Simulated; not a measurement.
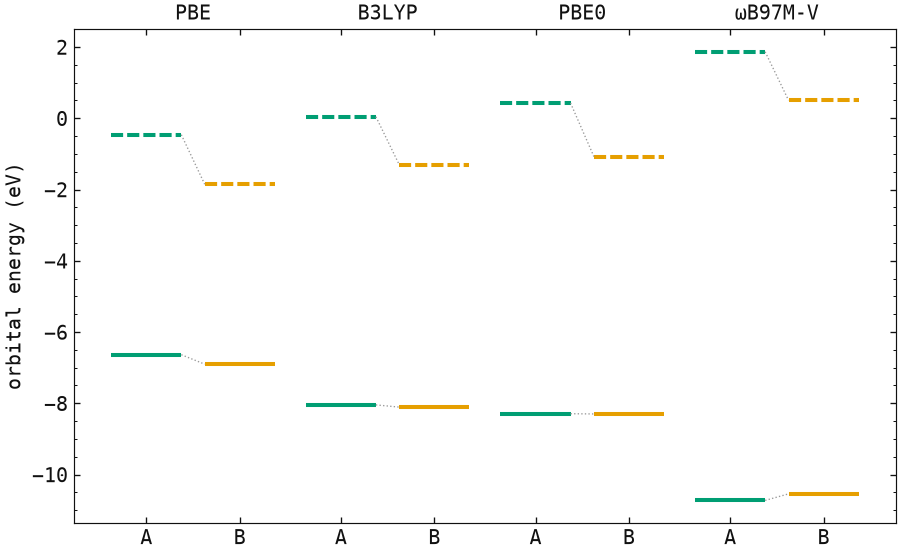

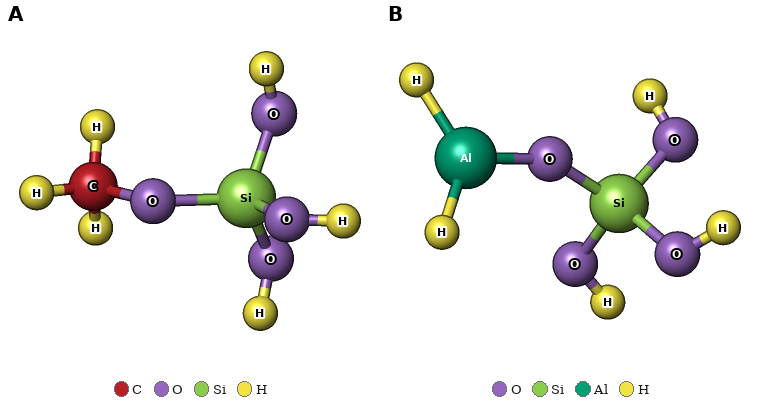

One change: A, CH₆O₄Si (SMILES CO[Si](O)(O)O), becomes B, AlSiH₅O₄ (SMILES O[Si](O)(O)[O][AlH2]). CH₃ on O is replaced by AlH₂. HOMO (solid) and LUMO (dashed) computed in def2-TZVPP at PBE0-D4/def2-TZVP geometries, both minima by their frequencies, gas phase. Empty levels above zero depend strongly on the basis.

**What does the change do to HOMO and LUMO?**

PBE: the HOMO falls by 0.27 eV, the LUMO falls by 1.39 eV, and the separation goes from 6.18 to 5.05 eV. B3LYP: the HOMO falls by 0.06 eV, the LUMO falls by 1.35 eV, and the separation goes from 8.09 to 6.80 eV. PBE0: the HOMO hardly moves, the LUMO falls by 1.50 eV, and the separation goes from 8.72 to 7.22 eV. ωB97M-V: the HOMO rises by 0.18 eV, the LUMO falls by 1.36 eV, and the separation goes from 12.59 to 11.05 eV.

**Do the functionals agree on the effect?**

Not on every direction; the HOMO shift lies between −0.27 and 0.18 eV and the LUMO shift between −1.50 and −1.35 eV, while the separations themselves differ by up to 6.4 eV between functionals.

Note: one conformer of each flexible molecule.
